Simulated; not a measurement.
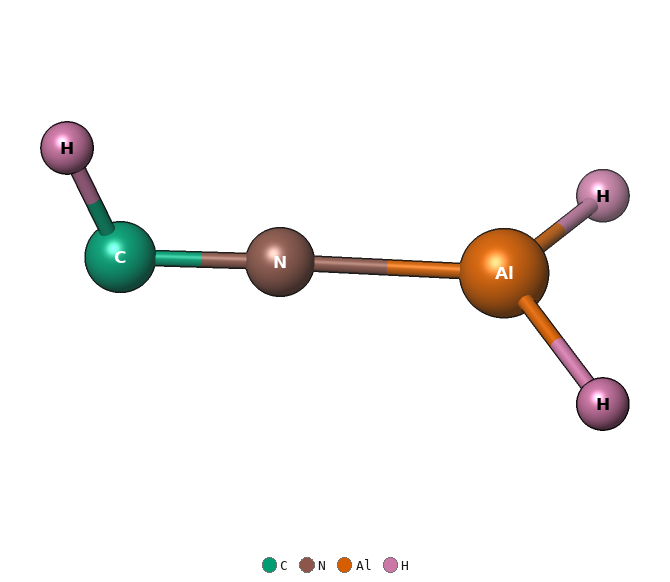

Simulated data, not a measurement (program: the program).

A ball-and-stick model of a molecule. Every bond is drawn as one stick, whatever its order.

State: charge −1, singlet.

Description:

Formula CH₃AlN⁻. The point group is Cs. Coordination, clear cases only: 1 C bent; 1 N linear.

The PBE0-D4/def2-TZVPD run behind this (6 atoms in its input) took 22 s (wall time) on 2 threads of Arm Neoverse V2. The host was shared, and the program was a development build.
